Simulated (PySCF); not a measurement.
The calculation's input:

```
{"job": {"kind": "nmr", "xc": "PBE0", "basis": "pcSseg-1"}, "charge": 0, "multiplicity": 1}
C     -1.249700    -2.044659     0.441886
C     -1.361170    -0.600496     0.065666
O     -2.428101     0.000427    -0.030563
N     -0.266171     0.126946    -0.204559
Si    -0.866136     1.730995    -0.671988
C     -1.549453     2.543160     0.861160
N     -1.933740     3.058812     1.808179
C      1.061062    -0.380522    -0.151102
C      2.165576     0.482604     0.373449
C      1.692080    -0.687821     1.178770
H     -2.244967    -2.474546     0.513861
H     -0.743664    -2.138538     1.400794
H     -0.667730    -2.582424    -0.304170
H      0.378492     2.447098    -0.983539
H     -1.766374     1.712985    -1.809545
H      1.302060    -1.043625    -0.979246
H      3.127042     0.428947    -0.113281
H      1.905924     1.465737     0.732396
H      2.322318    -1.560108     1.259214
H      1.117505    -0.474294     2.067159
```

Run with:

```sh
OMP_NUM_THREADS=1 python probes_run.py task.json out
```

Geometry: GFN2-xTB.

Computed with PySCF 2.14.0, PBE0/pcSseg-1, SCF density, gas phase, non-relativistic.

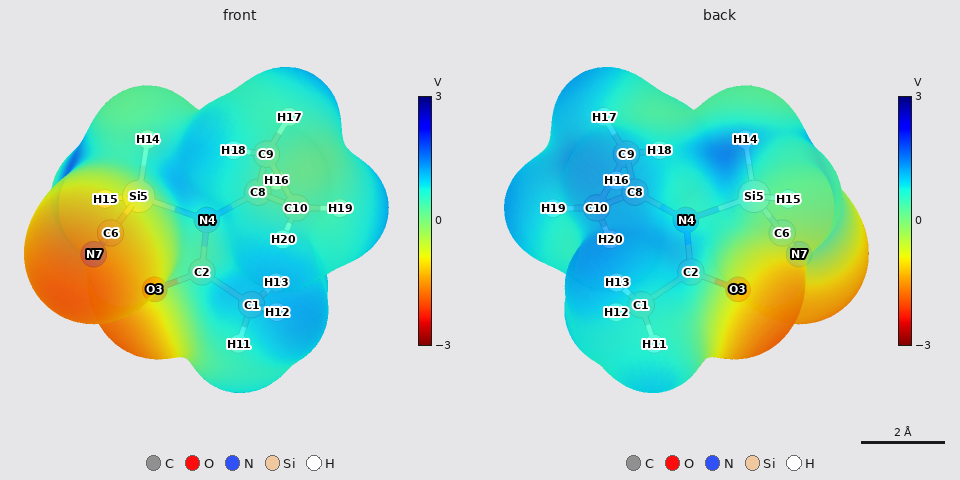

C6H10N2OSi. The molecular electrostatic potential painted on the density surface at 0.002 e/bohr³, seen from the front and from behind; the colour scale runs from red (negative) to blue (positive).

Describe the electrostatic potential map.

The most negative region (about −2.0 V) lies over N7, the most positive (about +1.5 V) over Si5. N7 is a likely acceptor of a hydrogen bond.

How polar is the molecule by this calculation?

Its dipole moment is 6.46 D.

Time and hardware: the PBE0/pcSseg-1 NMR shielding run behind this (20 atoms in its input) took 1.9 min (wall time) on one thread of Arm Neoverse N1, with a peak memory of 1.1 GiB. The host was shared, so the time is rough.
